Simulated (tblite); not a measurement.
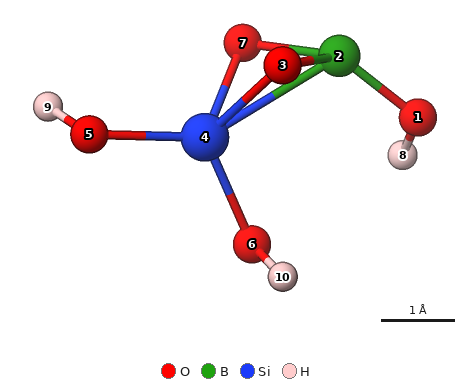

Figure 1. The starting structure (ball-and-stick view, seen at a tilt; atoms are numbered from 1 in the order of the input). Bond lengths as drawn: B–O 1.45 to 1.50 Å, B–Si 2.20 Å, H–O 1.00 to 1.02 Å and O–Si 1.67 to 1.73 Å.

# BSiH$_{3}$O$_{5}$: geometry relaxation

- system: BSiH$_{3}$O$_{5}$
- method: GFN2-xTB geometry optimisation, gas phase (tblite 0.8.0)

Input:
```
{"job": {"kind": "relax", "xc": "GFN2-xTB", "basis": "xTB"}, "charge": 0, "multiplicity": 1}
O      2.140776    -0.837979     0.076875
B      1.278869    -0.045350     0.925445
O     -0.014378    -0.455349     1.487737
Si    -0.735281     0.197856     0.075185
O     -2.274001     0.816328     0.264356
O     -0.347608    -0.598847    -1.386332
O      0.564866     1.225770     0.569337
H      2.229220    -0.466593    -0.845068
H     -2.269902     1.806616     0.093853
H     -0.528098    -1.589218    -1.232304
```

The first line tells a small driver script what to run in tblite; the rest is the geometry in Å.

Machine: 1 CPU thread, shared host.

Command:
```bash
OMP_NUM_THREADS=1 python <driver script> task.json out
```

What the program printed:
```
step      E/eV     max force
  0    -679.63484    4.337
  1    -680.61620    2.570
  2    -681.54238    1.495
  3    -681.62806    0.771
  4    -681.67945    0.806
  5    -681.75468    0.825
  6    -681.80377    0.834
  7    -681.88935    0.797
  8    -681.96343    0.870
  9    -682.05639    0.969
 10    -682.16752    1.190
 11    -682.29794    1.204
 12    -682.44728    0.921
 13    -682.54241    1.169
 14    -682.53711    1.516
 15    -682.63623    0.654
 16    -682.66994    0.517
 17    -682.74316    0.534
 18    -682.77580    0.535
 19    -682.80799    0.775
 20    -682.83285    0.403
 21    -682.84375    0.239
 22    -682.85348    0.272
 23    -682.86133    0.343
 24    -682.87795    0.444
 25    -682.89269    0.439
 26    -682.90827    0.323
 27    -682.92072    0.258
 28    -682.93090    0.316
 29    -682.93957    0.306
 30    -682.94939    0.308
 31    -682.96167    0.316
 32    -682.97126    0.217
 33    -682.97874    0.199
 34    -682.98126    0.146
 35    -682.98388    0.195
 36    -682.98595    0.187
 37    -682.98815    0.114
 38    -682.98907    0.083
 39    -682.98972    0.067
 40    -682.99035    0.082
 41    -682.99133    0.117
 42    -682.99283    0.183
 43    -682.99463    0.184
 44    -682.99628    0.172
 45    -682.99716    0.161
 46    -682.99819    0.086
 47    -682.99897    0.087
 48    -683.00122    0.141
 49    -683.00347    0.234
 50    -683.00585    0.201
 51    -683.00731    0.332
 52    -683.00817    0.137
 53    -683.00977    0.138
 54    -683.01174    0.333
 55    -683.01357    0.256
 56    -683.01616    0.318
 57    -683.01896    0.086
 58    -683.01759    0.563
 59    -683.02052    0.056
 60    -683.02099    0.065
 61    -683.02164    0.249
 62    -683.02222    0.118
 63    -683.02302    0.063
 64    -683.02437    0.058
 65    -683.02479    0.100
 66    -683.02492    0.038
 67    -683.02504    0.029
 68    -683.02530    0.038
 69    -683.02554    0.050
 70    -683.02592    0.053
 71    -683.02630    0.040
 72    -683.02656    0.037
 73    -683.02667    0.094
 74    -683.02684    0.039
 75    -683.02714    0.049
 76    -683.02748    0.078
 77    -683.02769    0.060
 78    -683.02778    0.040
 79    -683.02784    0.025
 80    -683.02789    0.018
 81    -683.02794    0.018
 82    -683.02798    0.015
 83    -683.02802    0.013
 84    -683.02804    0.011
 85    -683.02805    0.019
 86    -683.02807    0.012
 87    -683.02810    0.012
 88    -683.02815    0.008
 89    -683.02816    0.012
 90    -683.02817    0.010
 91    -683.02818    0.013
 92    -683.02819    0.017
 93    -683.02820    0.020
 94    -683.02822    0.021
 95    -683.02825    0.020
 96    -683.02829    0.021
 97    -683.02834    0.017
 98    -683.02838    0.011
 99    -683.02840    0.005
```

Trajectory as extended XYZ (Å, eV, eV/Å), 22 of the 26 frames kept, from step=0 to step=99:
```
10
Properties=species:S:1:pos:R:3:forces:R:3 step=0 energy=-679.63484
O     2.1408   -0.8380    0.0769   -1.4950   2.2960   1.0870
B     1.2789   -0.0453    0.9254   -2.8900   0.2870  -2.1070
O    -0.0144   -0.4553    1.4877    0.3600  -4.3210  -0.0830
Si   -0.7353    0.1979    0.0752    0.9810   1.0900   1.3700
O    -2.2740    0.8163    0.2644    1.9630   1.0520  -0.8480
O    -0.3476   -0.5988   -1.3863   -1.3440  -1.2650   2.5180
O     0.5649    1.2258    0.5693    2.1260   0.8940  -3.3740
H     2.2292   -0.4666   -0.8451    0.0090  -0.2740   1.6640
H    -2.2699    1.8066    0.0939   -0.1590  -1.7620   0.4390
H    -0.5281   -1.5892   -1.2323    0.4470   2.0050  -0.6650
10
Properties=species:S:1:pos:R:3:forces:R:3 step=4 energy=-681.67945
O     2.0695   -0.7252    0.1661    0.6330  -0.4190   0.2690
B     1.1387   -0.0398    0.8173    0.5030   0.0170   0.0900
O     0.0211   -0.6468    1.4082   -0.0260   0.0320  -0.2530
Si   -0.6815    0.2419    0.1577   -0.3580  -0.0220  -0.0380
O    -2.1577    0.8238    0.2264   -0.4150   0.2440   0.1070
O    -0.4353   -0.5813   -1.2243   -0.3850  -0.2270  -0.2130
O     0.6513    1.2155    0.3617   -0.1110  -0.2440  -0.4010
H     2.2392   -0.4602   -0.7395    0.2620   0.3340   0.2860
H    -2.2826    1.7628    0.1146   -0.0360   0.0350   0.1090
H    -0.5182   -1.5374   -1.2592   -0.0680   0.2500   0.0440
10
Properties=species:S:1:pos:R:3:forces:R:3 step=8 energy=-681.96343
O     2.2422   -0.7638    0.2909   -0.2680   0.8250   0.0680
B     1.1928   -0.0668    0.7686   -0.4950  -0.4970  -0.3210
O     0.0537   -0.6916    1.3002   -0.1540   0.2750   0.2380
Si   -0.7581    0.2339    0.1574    0.2750  -0.1010  -0.3760
O    -2.2343    0.8662    0.2655    0.4830  -0.0470   0.2380
O    -0.6250   -0.5698   -1.2457   -0.5620  -0.0370  -0.2830
O     0.6712    1.1060    0.1575    0.0720  -0.1270   0.3280
H     2.3614   -0.3541   -0.5706    0.7720  -0.1570   0.0410
H    -2.3095    1.8099    0.1590   -0.0740   0.1140   0.0900
H    -0.5501   -1.5165   -1.2536   -0.0490  -0.2490  -0.0240
10
Properties=species:S:1:pos:R:3:forces:R:3 step=16 energy=-682.66994
O     2.4691   -0.5617    0.6044   -0.5020  -0.0950  -0.0740
B     1.1745   -0.2134    0.5569    0.2280   0.3640  -0.1990
O     0.0152   -0.7723    1.0781    0.3910   0.0970   0.0650
Si   -0.8303    0.2044   -0.0115   -0.0660  -0.1800  -0.1270
O    -2.1368    0.9878    0.4575    0.0190  -0.0080   0.3300
O    -1.2693   -0.7016   -1.2731    0.0210  -0.3130   0.0110
O     0.6836    0.8259   -0.2828    0.1080   0.1530   0.1010
H     3.0049   -0.1468   -0.0819   -0.1770   0.0260   0.3700
H    -2.3684    1.8986    0.3157    0.2220   0.0920  -0.0730
H    -0.6980   -1.4678   -1.3343   -0.2440  -0.1360  -0.4050
10
Properties=species:S:1:pos:R:3:forces:R:3 step=20 energy=-682.83285
O     2.4145   -0.5532    0.6223    0.1990  -0.1400   0.3220
B     1.1761   -0.1214    0.4996   -0.0900  -0.0790  -0.1880
O     0.0631   -0.7526    1.0150   -0.1330  -0.0440   0.2910
Si   -0.8421    0.1512   -0.0546   -0.0510   0.0510   0.0740
O    -2.0340    1.0148    0.5792    0.1000  -0.0590   0.0570
O    -1.3933   -0.8178   -1.2234   -0.0600   0.2180  -0.0960
O     0.6537    0.8590   -0.3663   -0.1900  -0.0110  -0.0530
H     3.0967   -0.1131    0.1291    0.1600   0.2580  -0.1630
H    -2.2939    1.8976    0.3260    0.1700  -0.1040  -0.1330
H    -0.7963   -1.5113   -1.4979   -0.1050  -0.0900  -0.1110
10
Properties=species:S:1:pos:R:3:forces:R:3 step=24 energy=-682.87795
O     2.4440   -0.5219    0.6746   -0.2080   0.3130  -0.2370
B     1.1835   -0.1469    0.4557    0.0130   0.0640   0.3200
O     0.0675   -0.7472    1.0329    0.1170  -0.0700  -0.1690
Si   -0.8569    0.1252   -0.0491    0.1270  -0.1350   0.0340
O    -1.9952    1.0192    0.6289    0.0060  -0.0260   0.0580
O    -1.4401   -0.8059   -1.2383    0.0570   0.0490   0.0170
O     0.6263    0.8232   -0.4153    0.2490  -0.3360   0.0300
H     3.1331   -0.0576    0.1928   -0.1860  -0.0030   0.0630
H    -2.2442    1.8784    0.3023    0.0250   0.0200  -0.1170
H    -0.8735   -1.5131   -1.5555   -0.2010   0.1230   0.0010
10
Properties=species:S:1:pos:R:3:forces:R:3 step=28 energy=-682.93090
O     2.4538   -0.4374    0.7247    0.1000  -0.0780   0.1540
B     1.1870   -0.1629    0.4646    0.1610  -0.0140   0.0110
O     0.0844   -0.7902    1.0371   -0.0040  -0.0970   0.0550
Si   -0.8487    0.0773   -0.0243   -0.0400   0.0290  -0.1490
O    -1.9361    1.0247    0.6854    0.2370   0.0530  -0.2020
O    -1.4964   -0.7557   -1.2448   -0.1590  -0.1460   0.0110
O     0.6411    0.7108   -0.4838   -0.0180   0.0980   0.1470
H     3.1373    0.0355    0.2526   -0.1100   0.1020  -0.0830
H    -2.1732    1.8372    0.2404   -0.0720  -0.0660   0.0440
H    -1.0047   -1.4861   -1.6229   -0.0940   0.1190   0.0130
10
Properties=species:S:1:pos:R:3:forces:R:3 step=32 energy=-682.97126
O     2.4825   -0.3378    0.8218   -0.0980  -0.0580   0.0850
B     1.2117   -0.1822    0.4780    0.0080  -0.1940  -0.0710
O     0.1065   -0.8600    1.0084    0.1100   0.1290  -0.1350
Si   -0.8286    0.0113   -0.0618    0.1390  -0.0500   0.1310
O    -1.7661    1.0578    0.7068   -0.0910   0.1440  -0.0750
O    -1.6505   -0.7624   -1.2142    0.1430  -0.0740   0.0250
O     0.6607    0.6147   -0.5385    0.1340   0.0300   0.0360
H     3.1452    0.1624    0.3461   -0.1400   0.0680  -0.0490
H    -2.1266    1.7836    0.2004   -0.0920  -0.0230   0.0610
H    -1.1904   -1.4342   -1.7177   -0.1140   0.0290  -0.0070
10
Properties=species:S:1:pos:R:3:forces:R:3 step=40 energy=-682.99035
O     2.4943   -0.3474    0.8390    0.0050  -0.0200  -0.0440
B     1.2249   -0.2206    0.4816   -0.0200   0.0240  -0.0250
O     0.1123   -0.8768    0.9962    0.0140   0.0160   0.0230
Si   -0.8046    0.0284   -0.0606    0.0540  -0.0540   0.0280
O    -1.7449    1.0847    0.6946    0.0240   0.0050   0.0090
O    -1.6398   -0.7613   -1.1908   -0.0310   0.0630  -0.0240
O     0.6968    0.6084   -0.5248    0.0250  -0.0060  -0.0220
H     3.0998    0.1970    0.3337   -0.0150  -0.0120   0.0460
H    -2.1692    1.7732    0.1889   -0.0730  -0.0090  -0.0180
H    -1.2251   -1.4325   -1.7286    0.0160  -0.0080   0.0270
10
Properties=species:S:1:pos:R:3:forces:R:3 step=44 energy=-682.99628
O     2.5033   -0.3686    0.8291   -0.0420   0.0100   0.0690
B     1.2366   -0.2366    0.4641    0.0410  -0.0390   0.0120
O     0.1193   -0.8801    0.9929    0.0250   0.0360  -0.0050
Si   -0.7895    0.0312   -0.0607    0.0120   0.0660  -0.0580
O    -1.6912    1.1267    0.6857    0.0350  -0.0370   0.0870
O    -1.6514   -0.7352   -1.1852   -0.1310   0.1060   0.0310
O     0.7174    0.5805   -0.5506   -0.0090   0.0180   0.0260
H     3.1028    0.2311    0.3862    0.0460  -0.0310  -0.0560
H    -2.2392    1.7260    0.1868   -0.0510  -0.0340  -0.0630
H    -1.2636   -1.4218   -1.7190    0.0750  -0.0940  -0.0430
10
Properties=species:S:1:pos:R:3:forces:R:3 step=48 energy=-683.00122
O     2.5049   -0.3772    0.8284    0.1160   0.0200   0.0280
B     1.2410   -0.2477    0.4616   -0.0690   0.1220  -0.0150
O     0.1175   -0.8686    0.9910   -0.0490  -0.0250  -0.0180
Si   -0.7859    0.0521   -0.0697    0.0770  -0.0360   0.0510
O    -1.6892    1.1381    0.6852   -0.0640   0.1050   0.0040
O    -1.6529   -0.7170   -1.1904    0.0140  -0.0220  -0.0350
O     0.7249    0.5825   -0.5512    0.0400   0.0310  -0.0360
H     3.1135    0.2127    0.3793   -0.0520  -0.0950  -0.0010
H    -2.2818    1.6998    0.1878    0.0280  -0.1090   0.0230
H    -1.2475   -1.4215   -1.6930   -0.0390   0.0090  -0.0020
10
Properties=species:S:1:pos:R:3:forces:R:3 step=52 energy=-683.00817
O     2.5006   -0.4091    0.8240   -0.0720   0.0090  -0.0020
B     1.2391   -0.2253    0.4644    0.0800  -0.0780   0.0570
O     0.1094   -0.8426    0.9864    0.0390   0.0120   0.0250
Si   -0.7724    0.0902   -0.0714   -0.1180   0.0220   0.0020
O    -1.6899    1.1662    0.6859    0.1130  -0.0450  -0.0390
O    -1.6244   -0.6854   -1.2017    0.0010   0.0410   0.0340
O     0.7432    0.6173   -0.5457   -0.0140   0.0080   0.0670
H     3.1148    0.1453    0.3463    0.1270   0.0260  -0.0370
H    -2.3578    1.6236    0.1851   -0.1250   0.0440  -0.0360
H    -1.2181   -1.4269   -1.6443   -0.0320  -0.0390  -0.0720
10
Properties=species:S:1:pos:R:3:forces:R:3 step=56 energy=-683.01616
O     2.5140   -0.4141    0.8267    0.0440   0.0040  -0.0010
B     1.2515   -0.2356    0.4710   -0.0240   0.0280   0.0210
O     0.1096   -0.8412    0.9863    0.0820  -0.0120   0.0110
Si   -0.7628    0.1004   -0.0776    0.0630   0.0250   0.0030
O    -1.6533    1.2156    0.6510   -0.2510   0.1200  -0.1520
O    -1.6341   -0.6688   -1.1978    0.0340  -0.0350  -0.0180
O     0.7625    0.6172   -0.5331   -0.0620  -0.0110  -0.0350
H     3.1363    0.1407    0.3529   -0.0310  -0.0570   0.0270
H    -2.4232    1.5638    0.1953    0.1890  -0.1190   0.1340
H    -1.2560   -1.4248   -1.6457   -0.0430   0.0580   0.0100
10
Properties=species:S:1:pos:R:3:forces:R:3 step=60 energy=-683.02099
O     2.5189   -0.4372    0.8177   -0.0330   0.0030  -0.0030
B     1.2554   -0.2208    0.4819    0.0280  -0.0240  -0.0180
O     0.1119   -0.8234    0.9924    0.0160   0.0260   0.0110
Si   -0.7561    0.1241   -0.0760    0.0070   0.0220  -0.0230
O    -1.6633    1.2469    0.6224   -0.0270  -0.0020  -0.0320
O    -1.6122   -0.6512   -1.2057    0.0090  -0.0210   0.0300
O     0.7687    0.6453   -0.5144    0.0000  -0.0070  -0.0120
H     3.1537    0.0893    0.3303   -0.0180  -0.0090   0.0200
H    -2.4817    1.5106    0.2067    0.0290  -0.0500   0.0140
H    -1.2508   -1.4303   -1.6262   -0.0110   0.0620   0.0140
10
Properties=species:S:1:pos:R:3:forces:R:3 step=68 energy=-683.02530
O     2.5228   -0.4525    0.8235   -0.0040  -0.0010  -0.0030
B     1.2671   -0.2187    0.4763   -0.0140  -0.0200   0.0250
O     0.1164   -0.8014    0.9917    0.0230  -0.0030   0.0220
Si   -0.7413    0.1480   -0.0838    0.0090   0.0150  -0.0120
O    -1.6540    1.2870    0.5794    0.0010   0.0300  -0.0010
O    -1.6258   -0.6344   -1.1849    0.0080  -0.0190  -0.0260
O     0.7886    0.6495   -0.5241   -0.0280  -0.0090  -0.0240
H     3.1771    0.0601    0.3481   -0.0200   0.0050  -0.0030
H    -2.5304    1.4233    0.2260    0.0120  -0.0120   0.0220
H    -1.2761   -1.4076   -1.6230    0.0120   0.0140   0.0000
10
Properties=species:S:1:pos:R:3:forces:R:3 step=72 energy=-683.02656
O     2.5227   -0.4707    0.8159   -0.0200   0.0190   0.0250
B     1.2649   -0.2206    0.4868   -0.0030   0.0050  -0.0230
O     0.1093   -0.7803    1.0082    0.0110  -0.0230  -0.0030
Si   -0.7364    0.1632   -0.0881   -0.0090  -0.0040   0.0010
O    -1.6496    1.3152    0.5517   -0.0060   0.0140  -0.0130
O    -1.6178   -0.6301   -1.1855    0.0170   0.0070   0.0130
O     0.7961    0.6487   -0.5220   -0.0140  -0.0090  -0.0140
H     3.1709    0.0448    0.3353   -0.0070  -0.0110  -0.0050
H    -2.5532    1.3831    0.2506    0.0130   0.0070   0.0260
H    -1.2624   -1.3999   -1.6239    0.0190  -0.0050  -0.0060
10
Properties=species:S:1:pos:R:3:forces:R:3 step=76 energy=-683.02748
O     2.5182   -0.4644    0.8230   -0.0090   0.0250   0.0040
B     1.2611   -0.2236    0.4839    0.0220  -0.0100  -0.0100
O     0.1067   -0.7835    1.0063    0.0100   0.0180  -0.0130
Si   -0.7376    0.1612   -0.0918   -0.0210  -0.0060   0.0170
O    -1.6373    1.3258    0.5443   -0.0650   0.0040  -0.0300
O    -1.6234   -0.6392   -1.1792    0.0220  -0.0120  -0.0240
O     0.7942    0.6375   -0.5337   -0.0040  -0.0110   0.0070
H     3.1666    0.0487    0.3395   -0.0140  -0.0170   0.0040
H    -2.5510    1.3849    0.2692    0.0680  -0.0010   0.0380
H    -1.2530   -1.3942   -1.6324   -0.0100   0.0100   0.0080
10
Properties=species:S:1:pos:R:3:forces:R:3 step=80 energy=-683.02789
O     2.5149   -0.4616    0.8264   -0.0010  -0.0020   0.0050
B     1.2587   -0.2245    0.4832   -0.0010   0.0090   0.0030
O     0.1035   -0.7785    1.0103   -0.0010  -0.0040   0.0030
Si   -0.7406    0.1613   -0.0916    0.0070   0.0010  -0.0100
O    -1.6336    1.3347    0.5371   -0.0120  -0.0090  -0.0090
O    -1.6197   -0.6423   -1.1824    0.0000   0.0120   0.0060
O     0.7921    0.6312   -0.5377    0.0060   0.0040  -0.0080
H     3.1632    0.0426    0.3342    0.0030  -0.0020   0.0010
H    -2.5531    1.3826    0.2854    0.0060   0.0030   0.0130
H    -1.2409   -1.3922   -1.6359   -0.0060  -0.0130  -0.0060
10
Properties=species:S:1:pos:R:3:forces:R:3 step=84 energy=-683.02804
O     2.5144   -0.4618    0.8297   -0.0020  -0.0010   0.0020
B     1.2594   -0.2215    0.4846   -0.0010  -0.0020   0.0010
O     0.1032   -0.7726    1.0123   -0.0010   0.0060  -0.0040
Si   -0.7388    0.1640   -0.0951    0.0020   0.0020  -0.0040
O    -1.6322    1.3416    0.5255    0.0070  -0.0050   0.0020
O    -1.6208   -0.6428   -1.1807    0.0030  -0.0010  -0.0110
O     0.7946    0.6309   -0.5407    0.0020  -0.0010   0.0000
H     3.1671    0.0343    0.3353   -0.0030   0.0040   0.0010
H    -2.5587    1.3710    0.2987   -0.0020   0.0020   0.0060
H    -1.2437   -1.3899   -1.6406   -0.0060  -0.0040   0.0060
10
Properties=species:S:1:pos:R:3:forces:R:3 step=92 energy=-683.02819
O     2.5136   -0.4563    0.8359   -0.0010  -0.0030   0.0000
B     1.2595   -0.2221    0.4833   -0.0010  -0.0040   0.0020
O     0.1028   -0.7737    1.0085    0.0010  -0.0010  -0.0070
Si   -0.7372    0.1623   -0.1010   -0.0030   0.0000   0.0030
O    -1.6260    1.3395    0.5268   -0.0100   0.0030  -0.0090
O    -1.6231   -0.6408   -1.1861   -0.0010  -0.0020  -0.0040
O     0.7969    0.6260   -0.5468   -0.0030   0.0040   0.0030
H     3.1664    0.0406    0.3427    0.0010   0.0040   0.0000
H    -2.5544    1.3728    0.3069    0.0160  -0.0020   0.0050
H    -1.2540   -1.3950   -1.6412    0.0000   0.0020   0.0070
10
Properties=species:S:1:pos:R:3:forces:R:3 step=96 energy=-683.02829
O     2.5125   -0.4559    0.8370    0.0020  -0.0050   0.0020
B     1.2583   -0.2243    0.4826    0.0160   0.0010   0.0020
O     0.1005   -0.7781    1.0037    0.0170   0.0060  -0.0100
Si   -0.7360    0.1629   -0.1044   -0.0140   0.0030  -0.0110
O    -1.6202    1.3456    0.5192   -0.0160   0.0050  -0.0010
O    -1.6227   -0.6385   -1.1900   -0.0030  -0.0110  -0.0060
O     0.7984    0.6269   -0.5463   -0.0020  -0.0030   0.0060
H     3.1658    0.0449    0.3476   -0.0140  -0.0030   0.0050
H    -2.5529    1.3700    0.3168    0.0150  -0.0020   0.0040
H    -1.2592   -1.4002   -1.6371    0.0000   0.0080   0.0090
10
Properties=species:S:1:pos:R:3:forces:R:3 step=99 energy=-683.02840
O     2.5104   -0.4593    0.8387   -0.0010  -0.0010   0.0030
B     1.2578   -0.2245    0.4814    0.0030  -0.0020  -0.0040
O     0.0983   -0.7780    0.9970    0.0050   0.0000   0.0020
Si   -0.7351    0.1672   -0.1112    0.0010   0.0010  -0.0020
O    -1.6158    1.3549    0.5079   -0.0030   0.0010   0.0000
O    -1.6226   -0.6371   -1.1940   -0.0010   0.0010   0.0020
O     0.8009    0.6297   -0.5472    0.0000   0.0030   0.0010
H     3.1650    0.0436    0.3535   -0.0040  -0.0010   0.0000
H    -2.5541    1.3618    0.3338    0.0010   0.0010   0.0000
H    -1.2605   -1.4052   -1.6307    0.0000  -0.0020  -0.0020
```

Key numbers:

- outcome: converged
- total energy: −683.0284 eV
- wall time: 1.7 s
- peak memory: 0.18 GiB

Hardware used: one thread of Arm Neoverse V1. The machine was shared with other jobs.
